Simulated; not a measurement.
## Energy of Ga$_{2}$P$_{2}$H along a shift of atoms along one path

System: Ga$_{2}$P$_{2}$H (slab, 10 atoms in the cell).
Method: DFT PBE+D3(BJ), scalar-relativistic, plane waves, PAW, PAW set soft_1, no spin polarisation.

The 8 runs differ only in the geometry, by a shift of atoms along one path in a fixed cell. The shift s is measured from run 5: H9 moves along the Cartesian direction (0.00, 0.00, 1.00), and H10 with it in fixed proportion.

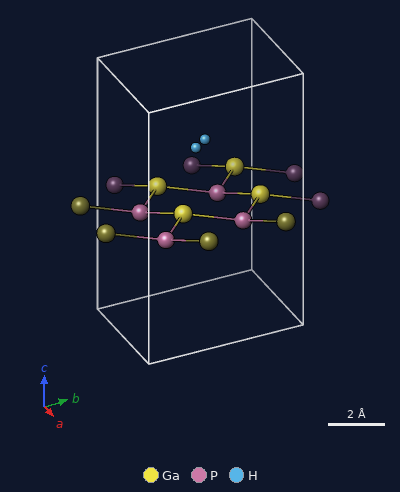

Figure 1. The structure of run 5 (ball-and-stick view of the cell of the calculation, with the vacuum cut short, seen slightly off an axis; neighbours outside the cell are drawn fainter).

## Input of run 5
```yaml
crystal:
  lattice:
    - [7.7624158695, 0.0, 0.0]
    - [-3.8812079347, 6.7224493377, 0.0]
    - [0.0, 0.0, 18.3968054313]
  atoms:
    - { symbol: Ga, position: [0.1666666667, 0.3333333333, 0.2389983113] }
    - { symbol: Ga, position: [0.1666666667, 0.8333333333, 0.2389983113] }
    - { symbol: Ga, position: [0.6666666667, 0.3333333333, 0.2389983113] }
    - { symbol: Ga, position: [0.6666666667, 0.8333333333, 0.2389983113] }
    - { symbol: P, position: [0.3333333333, 0.1666666667, 0.2174290539] }
    - { symbol: P, position: [0.3333333333, 0.6666666667, 0.2174290539] }
    - { symbol: P, position: [0.8333333333, 0.1666666667, 0.2174290539] }
    - { symbol: P, position: [0.8333333333, 0.6666666667, 0.2174290539] }
    - { symbol: H, position: [0.4560799963, 0.5439200037, 0.3504307014] }
    - { symbol: H, position: [0.5439200037, 0.4560799963, 0.3504307014] }
basis:
  ecutwfc: 420
kpoints:
  mp_grid: { grid: [6, 6, 1] }
hamiltonian:
  xc: pbe
  pseudopotentials: { kind: paw, paw: { folder: soft_1 } }
  dispersion: d3bj
scf:
  occupations: { method: gaussian, width: 0.05 }
output:
  forces: true
  eigenvalues: true
efield:
  axis: 3
  dipole_correction: true
  ramp_width: 0.04
```

Command:
```bash
dft run input.yaml --threads 1 --pin off --max-ram 3072MiB --backend cpu --events-out ev --progress --plain --runs-dir out
```

Run 3 differs from it as follows:
```diff
-    - { symbol: H, position: [0.4560799963, 0.5439200037, 0.3504307014] }
-    - { symbol: H, position: [0.5439200037, 0.4560799963, 0.3504307014] }
+    - { symbol: H, position: [0.4560799963, 0.5439200037, 0.3156420528] }
+    - { symbol: H, position: [0.5439200037, 0.4560799963, 0.3156420528] }
```

## Results, with one run withheld

| run | shift s of H9 (Å) | free energy per atom, from the lowest run given (meV) | gap on the mesh (eV) | force along the path (eV/Å) |
| --- | --- | --- | --- | --- |
| 1 | −1.6000 | 150.10 | 0.77 | 1.432 |
| 2 | −0.9600 | 54.64 | 1.52 | 1.221 |
| 3 | −0.6400 | ? | ? | ? |
| 4 | −0.3200 | 8.74 | 1.85 | 0.332 |
| 5 | 0.0000 | 1.76 | 1.82 | 0.124 |
| 6 | 0.5500 | 0.00 | 1.79 | −0.029 |
| 7 | 0.9500 | 1.89 | 1.77 | −0.058 |
| 8 | 1.5500 | 5.39 | 1.76 | −0.053 |

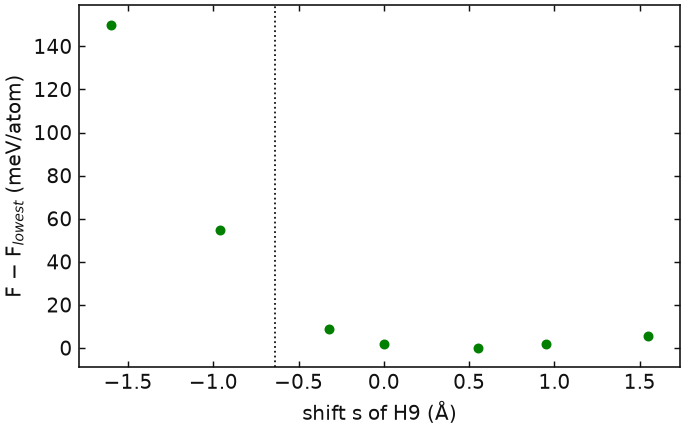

Figure 2. Free energy per atom of the runs given; the dotted line marks run 3.

Estimate the energy of run 3 from the others.

A cubic polynomial in the coordinate, fitted to the 7 runs given, misses them by at most 1.02 meV per atom. With x = s − 0.0243, it reads F = 0.71482 − 14.949 x + 29.018 x² − 11.335 x³ (meV per atom). At run 3 it gives 26.77 meV per atom, and the run itself gives 24.54. The slope of the fit gives a force −dF/ds of 0.685 eV/Å along the path (summed over the atoms that move), and the printed forces give 0.684 eV/Å. The fit has its minimum at s = 0.3404 Å. So low a polynomial doesn't follow these energies more closely. The gap on the mesh lies between 0.77 eV (run 1) and 1.85 eV (run 4); run 3 has 1.82 eV. These are gaps of this functional on this mesh, which can miss the band edges; they aren't the measured gap.

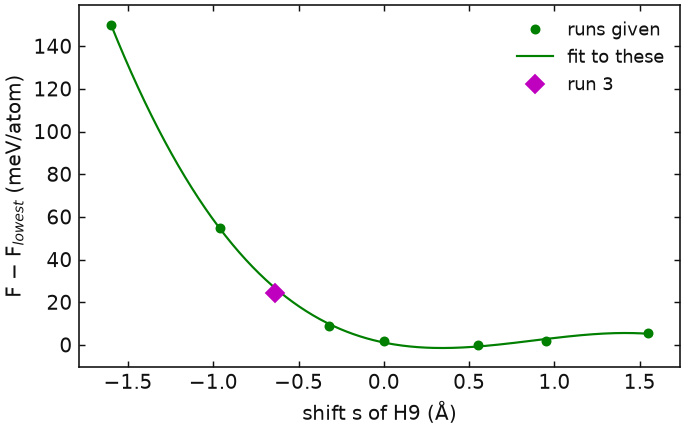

Figure 3. The fit and the withheld run.

## Output, shortened to warnings, some set-up lines, iterations and results (run 3)
```
Basis set: ecut = 420 eV, 18751 PW (Γ), exchange–correlation on 108×108×250 points (8 copies of the dense FFT grid, shifted against one another)
Symmetry: 2 space group operations
k-points: 13 of 36 (time reversal used)
[...]
SCF iter   1: F=—  HF=-18187.879335 eV  |F-HF|=—  |Δ(HF+E_count)|=         —  Δρ=2.17e-2  dr2=6.92e0  ethr=3.10e-3  p=-0.000 e·Å  D=-1.67e-6 V/Å  ΔV_dip=0.00 eV  …
SCF iter   2: F=—  HF=-18186.168105 eV  |F-HF|=—  |Δ(HF+E_count)|=    1.71e0  Δρ=1.02e-2  dr2=1.15e0  ethr=3.10e-3  p=0.332 e·Å  D=6.25e-2 V/Å  ΔV_dip=-1.15 eV  …
SCF iter   3: F=—  HF=-18186.009021 eV  |F-HF|=—  |Δ(HF+E_count)|=   1.59e-1  Δρ=4.76e-3  dr2=3.71e-1  ethr=1.56e-3  p=0.032 e·Å  D=6.08e-3 V/Å  ΔV_dip=-0.11 eV  …
SCF iter   4: F=—  HF=-18185.947356 eV  |F-HF|=—  |Δ(HF+E_count)|=   6.17e-2  Δρ=1.56e-3  dr2=2.55e-2  ethr=5.01e-4  p=0.200 e·Å  D=3.77e-2 V/Å  ΔV_dip=-0.69 eV  …
SCF iter   5: F=—  HF=-18185.947496 eV  |F-HF|=—  |Δ(HF+E_count)|=   1.39e-4  Δρ=5.41e-4  dr2=2.75e-3  ethr=3.45e-5  p=0.179 e·Å  D=3.37e-2 V/Å  ΔV_dip=-0.62 eV  …
SCF iter   6: F=—  HF=-18185.947238 eV  |F-HF|=—  |Δ(HF+E_count)|=   2.58e-4  Δρ=1.57e-4  dr2=2.26e-4  ethr=3.72e-6  p=0.185 e·Å  D=3.48e-2 V/Å  ΔV_dip=-0.64 eV  …
SCF iter   7: F=—  HF=-18185.947341 eV  |F-HF|=—  |Δ(HF+E_count)|=   1.04e-4  Δρ=5.65e-5  dr2=4.56e-5  ethr=3.05e-7  p=0.185 e·Å  D=3.48e-2 V/Å  ΔV_dip=-0.64 eV  …
SCF iter   8: F=—  HF=-18185.947276 eV  |F-HF|=—  |Δ(HF+E_count)|=   6.48e-5  Δρ=1.87e-5  dr2=3.23e-6  ethr=6.16e-8  p=0.185 e·Å  D=3.48e-2 V/Å  ΔV_dip=-0.64 eV  …
SCF iter   9: F=—  HF=-18185.947281 eV  |F-HF|=—  |Δ(HF+E_count)|=   4.37e-6  Δρ=6.30e-6  dr2=3.13e-7  ethr=4.37e-9  p=0.185 e·Å  D=3.49e-2 V/Å  ΔV_dip=-0.64 eV  …
SCF iter  10: F=-18185.947281 eV  HF=-18185.947281 eV  |F-HF|=1.23e-7  |Δ(HF+E_count)|=   5.48e-7  Δρ=2.79e-6  dr2=9.54e-8  ethr=1.35e-10  p=0.185 e·Å  D=3.49e-2 V/Å  …
SCF 1 converged in 10 iterations: F = -18185.947281 eV  dr2 = 9.54e-8
SCF converged after 10 iterations
Free energy (F): -18185.947281 eV
Harris-Foulkes:  -18185.947281 eV  (|F-HF|=1.23e-7)
Internal energy: -18185.947281 eV  (E = F + TS)
E sigma→0 (E₀):  -18185.947281 eV
Fermi energy:    -2.469355 eV
Dipole field:    D = 0.034865 V/Å  (p = 0.184965 e·Å, saw-weighted, corrected)
Work function:   Φ+ = 4.2661 eV   Φ− = 4.9075 eV
Levels:          The Fermi level and band energies are counted from a zero that moves with the ramp; work functions are not
--- Per-component energies (eV) ---
  E_band       = -969.942386
  E_kinetic    = 738.896076
  E_local      = -29594.628063  (includes V_loc(G=0)·N_el)
  E_nonlocal   = -243.798676
  E_hartree    = 15130.926904
  E_xc         = -557.310822
  E_vxc        = -483.178147  (∫ρ·V_xc dr)
  E_paw        = -10194.452643  (= ΣΔE_a)
  E_vpaw       = -1650.580492  (= ΣTr[D̂ρ^β])
  E_aug_tail   = -0.002434  (compensation charges beyond the density's cutoff)
  E_efield     = 0.003224  (sawtooth field / dipole correction)
  E_vefield    = 1.491832  (∫n·V_field dr)
  E_ewald      = 6535.634250
  E_disp       = -1.215100  (pairwise vdW)
  E_smearing   = -0.000000  (= −TS)
  E_closure    = -0.000000  (closes the sum)
  Σ components = -18185.947281   (vs F -18185.947281, Δ=0.00e0)
--- Forces (eV/Å), atoms counted from 1 ---
  atom   1  Ga    -0.00931198    -0.20613956    -0.05072790
  atom   2  Ga    -0.22109724     0.12765055    -0.13974347
  atom   3  Ga     0.00255132    -0.00147301     0.03936288
  atom   4  Ga     0.17386611     0.11113419    -0.05072790
  atom   5  P     -0.00467669    -0.35553512    -0.22505418
  atom   6  P     -0.01107160     0.00639219    -0.00860892
  atom   7  P     -0.02481315     0.01432588    -0.02363450
  atom   8  P      0.30556410     0.18181769    -0.22505418
  atom   9  H      2.92982085    -1.69153285     0.28494315
  atom  10  H     -3.14079089     1.81333647     0.39930445
  max |Σ_I F_I| component: 5.94e-5 eV/Å
```

Timing: 8 timed runs behind this (PBE+D3(BJ) single point; inputs of 10 atoms) needed 57 to 63 s of wall time each (median 58 s), on one thread of Arm Neoverse V2. The hosts were shared, so the times are rough. The program was a development build.
